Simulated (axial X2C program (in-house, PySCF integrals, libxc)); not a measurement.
Relativistic diatomic calculation, with input and output: RaP⁻

System: RaP⁻, single determinant with Ω = 1 (not the lowest found). The distance is the PBE0 minimum at charge −1.
Method: expectation values, HF and Kohn-Sham, two-component X2C with atomic mean-field Coulomb and Gaunt terms, Ra dyall-acv3z, P dyall-av3z (cores contracted) (axial X2C program (in-house, PySCF integrals, libxc)).

## Output
```
two-component X2C + atomic mean field  PBE0
basis functions 257  fitting functions 1339  grid points 5084
iter        total energy     max residual
   1     -25341.339589491     5.65e-05
   2     -25341.339589491     1.48e-06
converged
one-electron -34946.17722364  Coulomb 9865.24237813  exact exchange -115.96746477  xc functional -355.23334831  nuclear repulsion 236.86467223  atomic mean-field constant -26.06860313
```

## Expectation values by level of theory

```tsv
quantity	PBE0	HF	PBE50	LDA	BP86
effective field for an electron dipole moment (GV/cm)	−38.5	−58.3	−49.7	−34.8	−31.2
field gradient at the first nucleus (a.u.)	−2.97	−4.29	−3.10	−3.10	−2.99
field gradient at the second nucleus (a.u.)	−0.595	−0.403	−0.688	−0.614	−0.578
A∥/gI, first nucleus (MHz)	782	2050	682	1350	1220
A∥/gI, second nucleus (MHz)	349	330	348	348	347
```

Each column comes from one determinant with 2 or more unpaired spinors, which can mix states, in a basis with contracted cores. The levels disagree widely: A∥/gI at the first nucleus runs from 682 to 2050 MHz. They may not all have settled in the same state, and these values aren't reliable properties of the molecule.

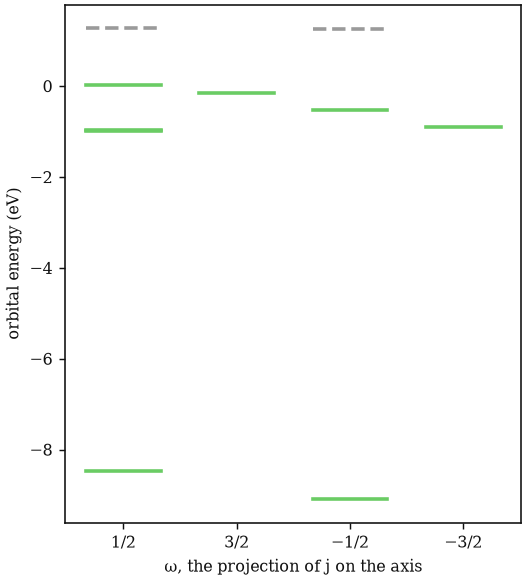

Orbital energies (PBE0) near the frontier at 2.95 Å, filled (solid) and empty (dashed). The highest filled spinor (1/2; 53 % Ra s, 16 % P p) lies at 0.03 eV, the lowest empty one (−1/2; 52 % Ra p, 30 % Ra s) at 1.26 eV. A filled level above zero is held only by the finite basis .

## Input
```
{"zs": [88, 15], "q": -1, "bas": ["dyall-acv3z", "dyall-av3z"], "r0": 2.75, "levels": ["PBE0", "HF", "PBE50", "LDA", "BP86"], "nst": 3}
```

The line is the task of a batch: nuclear charges, charge, bases, the levels to run, a first guess of the distance and further settings. This report covers the levels named above. The log is that of the reference distance, started from orbitals converged before.

The run was one of a batch that the task file lists, launched with:
```bash
python <driver script> task.json out
```

## Key numbers

- outcome: converged; the levels of theory disagree widely; a filled level lies above zero
- hardware: 1 thread of Arm Neoverse V2, 24 GiB of memory available, shared host
- wall time: 9.5 s
- peak memory: 0.57 GiB

## Notes

The highest filled level (PBE0, up to 0.03 eV) lies above zero. That is common for anions, where the functional's self-interaction leaves the outer electrons unbound; only the finite basis holds them, so such levels depend on it.
